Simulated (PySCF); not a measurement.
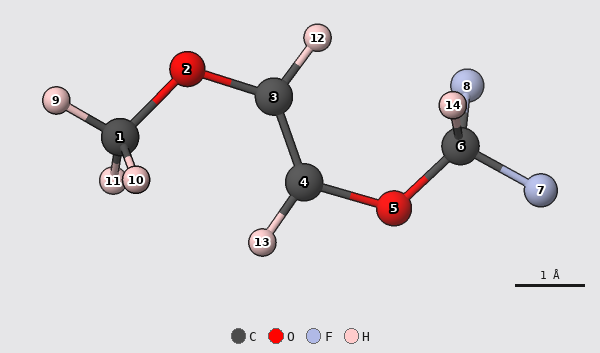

Figure 1. The structure as given in the input (ball-and-stick view, seen at a tilt; atoms are numbered from 1 in the order of the input). Bond lengths as drawn: C–C 1.33 Å, C–F 1.34 to 1.36 Å, C–H 1.08 to 1.11 Å and C–O 1.34 to 1.41 Å.

Excited-state calculation of C4H6F2O2

C4H6F2O2, computed with TDDFT PBE0/IGLO-II, vertical, gas phase, core orbitals frozen in the response (PySCF 2.14.0).

The geometry comes from this level: GFN2-xTB. It belongs to a series of runs on one base structure; here: PBE0/IGLO-II; 6 states.

## Input
```
{"job": {"kind": "uv", "xc": "PBE0", "basis": "IGLO-II", "nstates": 6, "ntriplets": 0, "tda": false}, "charge": 0, "multiplicity": 1}
C      2.532648    -0.005385    -0.124600
O      1.558432    -0.997318     0.109597
C      0.258794    -0.642596     0.013328
C     -0.219244     0.568412    -0.251703
O     -1.566916     0.903022    -0.336328
C     -2.458408     0.084002     0.247351
F     -3.619753     0.742435     0.357144
F     -2.726910    -1.015273    -0.509892
H      3.494394    -0.502374    -0.012213
H      2.451741     0.807965     0.602927
H      2.447720     0.403330    -1.135526
H     -0.372070    -1.501731     0.190926
H      0.376981     1.437850    -0.467181
H     -2.158086    -0.282811     1.249202
```

The first line tells a small driver script what to run in PySCF; the rest is the geometry in Å.

Hardware: 1 CPU thread, shared host.

Command:
```bash
OMP_NUM_THREADS=1 python <driver script> task.json out
```

## What the program printed
```
coarse grid: 12408 points
cycle   1  E = -505.5699980462  dE =  1.345e+00  |g| = 9.441e-01  |ddm| = 2.884e+00
cycle   2  E = -505.4158573531  dE =  1.541e-01  |g| = 1.385e+00  |ddm| = 1.257e+00
cycle   3  E = -505.7120297123  dE = -2.962e-01  |g| = 1.168e-01  |ddm| = 7.967e-01
cycle   4  E = -505.7131562888  dE = -1.127e-03  |g| = 8.824e-02  |ddm| = 1.227e-01
cycle   5  E = -505.7146235696  dE = -1.467e-03  |g| = 1.408e-02  |ddm| = 6.392e-02
cycle   6  E = -505.7146603433  dE = -3.677e-05  |g| = 6.072e-03  |ddm| = 1.349e-02
cycle   7  E = -505.7146681481  dE = -7.805e-06  |g| = 1.188e-03  |ddm| = 4.172e-03
final grid: 122688 points
cycle   8  E = -505.7326192696  dE = -1.055e-04  |g| = 1.364e-02  |ddm| = 3.446e-02
cycle   9  E = -505.7325848106  dE =  3.446e-05  |g| = 1.979e-02  |ddm| = 1.572e-02
cycle  10  E = -505.7326493261  dE = -6.452e-05  |g| = 1.520e-03  |ddm| = 1.058e-02
cycle  11  E = -505.7326497431  dE = -4.170e-07  |g| = 5.235e-04  |ddm| = 1.332e-03
cycle  12  E = -505.7326497873  dE = -4.426e-08  |g| = 2.500e-04  |ddm| = 4.880e-04
cycle  13  E = -505.7326497996  dE = -1.232e-08  |g| = 5.512e-05  |ddm| = 1.898e-04
cycle  14  E = -505.7326498001  dE = -5.077e-10  |g| = 1.760e-05  |ddm| = 3.859e-05
```

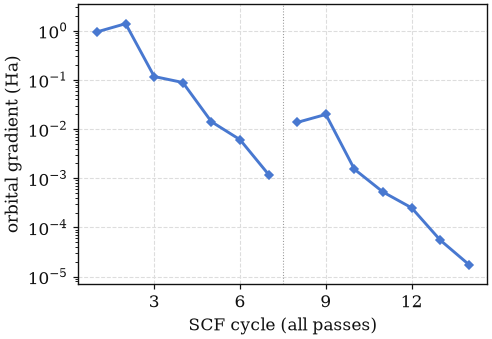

Figure 2. Convergence of the self-consistent field: orbital gradient against the SCF cycle. The dotted line marks the change from a coarse to the final integration grid. The first 7 cycles use a coarse grid, the final grid takes over at cycle 8, and the field converges after 14 cycles in all.

```
converged SCF energy = -505.7326498001

Static polarisability (au): isotropic 53.925, principal 39.370 50.652 71.752

Singlet excitations
state   eV       nm        f      main configurations
  1   6.7486    183.7   0.00624   H->L+2 0.58, H->L+1 0.30, H->L+3 0.08
  2   6.8917    179.9   0.12870   H->L+1 0.46, H->L 0.38, H->L+2 0.13
  3   7.0265    176.5   0.21196   H->L 0.55, H->L+1 0.23, H->L+2 0.14
  4   7.4599    166.2   0.03436   H->L+3 0.84, H->L+2 0.14
  5   8.2093    151.0   0.00707   H->L+4 0.81, H->L+5 0.09
  6   8.5566    144.9   0.00587   H->L+5 0.68, H->L+4 0.13, H->L+6 0.10
```

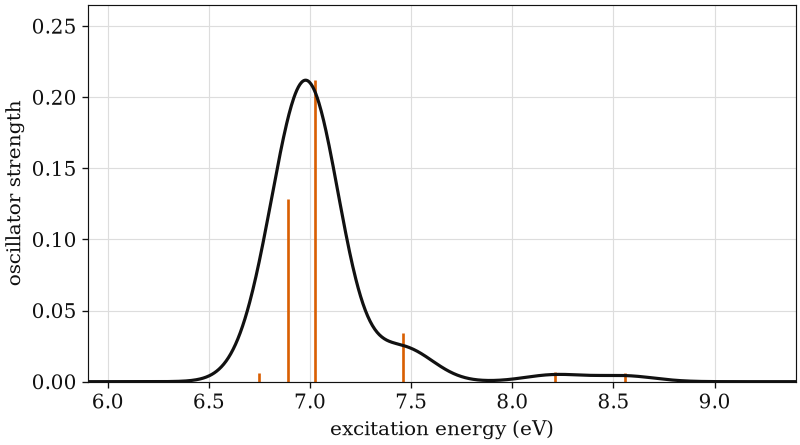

Figure 3. Computed excitations as sticks (degenerate states added up, dark ones marked on the axis), with a Gaussian envelope of 0.35 eV full width at half maximum, scaled to the tallest. Of the 6 states the lowest lies at 6.75 eV (f = 0.006); the strongest line is at 7.03 eV, or 176 nm (f = 0.212).

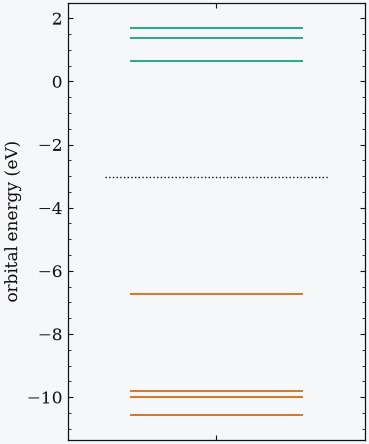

Figure 4. Orbital energies near the frontier; the dotted line parts filled from empty levels, and levels within 0.02 eV of each other stand side by side. Highest filled −6.74 eV, lowest empty 0.66 eV, 7.40 eV apart.

## Summary

```csv
quantity,value
outcome,converged
total energy,−505.732650 hartree
HOMO,−6.74 eV
LUMO,0.66 eV
dipole moment,3.32 D
mean polarisability,53.92 a.u.
lowest excitation,6.75 eV
wall time,28 s
peak memory,0.86 GiB
```

Settings chosen away from the usual ones: PBE0/IGLO-II; 6 states.

Hardware used: one thread of Arm Neoverse V2. The machine was shared with other jobs.
